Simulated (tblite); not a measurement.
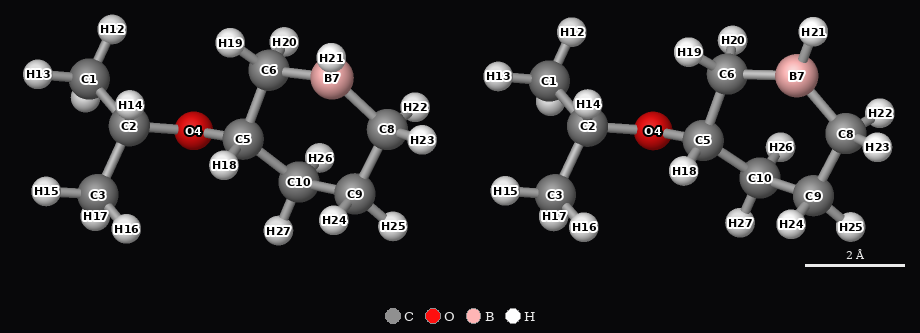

Two geometries of C₈H₁₇BO, drawn at one scale. One is the start of a relaxation, the other its converged end. The picture is a ball-and-stick view, seen at a tilt.

Computed with GFN2-xTB geometry optimisation, gas phase (tblite 0.8.0). 

**Which geometry has the lower energy?**

The right one is the relaxed one. Over 70 geometry steps the energy falls by 7.27 kcal/mol. An H atom moves most after the best rigid fit: 0.84 Å. Largest moves by element: H 0.84 Å, C 0.21 Å, B 0.12 Å, O 0.06 Å. Among the contacts that change: C–H 1.127 → 1.087 Å, B–C 1.600 → 1.570 Å, C–C 1.549 → 1.525 Å, C–H 1.107 → 1.088 Å. Bond angles that change, for instance: C–C–B 110.3° → 115.4°, H–C–H 109.5° → 105.1°, B–C–H 108.9° → 113.2°. Among other motions, torsion angles change about B–C by about 35°, B–C by about 35°. Cost: 0.52 s on 1 thread of Arm Neoverse V2, on a shared host.
